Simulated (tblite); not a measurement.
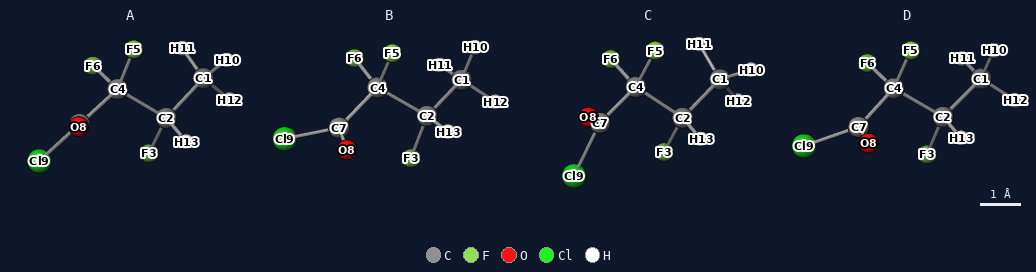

4 geometries from one relaxation of C4H4ClF3O, in shuffled order. Style: ball-and-stick. Shown at a tilt.

The calculation used GFN2-xTB geometry optimisation, gas phase (tblite). 

Q: Order the frames from highest to lowest energy.

A: C, A, D, B. They are steps 0, 25, 42, 98, at +11.7 kcal/mol, +2.25 kcal/mol, +0.59 kcal/mol relative to the last. After 98 geometry steps the energy has fallen by 11.7 kcal/mol. The atom that moves furthest after the best rigid fit is Cl9 (1.23 Å). Largest moves by element: Cl 1.23 Å, O 0.96 Å, H 0.80 Å, F 0.37 Å, C 0.13 Å. Among the contacts that change: C4–C7 1.492 → 1.542 Å, C4–F5 1.404 → 1.358 Å, C7–O8 1.224 → 1.185 Å, C7–Cl9 1.763 → 1.725 Å. Bond angles that change, for instance: F3–C2–H13 111.9° → 106.7°, C1–C2–C4 107.2° → 112.1°, C2–C1–H12 105.5° → 109.2°. Groups turn about C4–C7 by about 50°, C1–C2 by about 35°. Cost: 0.5 s on 1 thread of Arm Neoverse V2, with other jobs on the host.
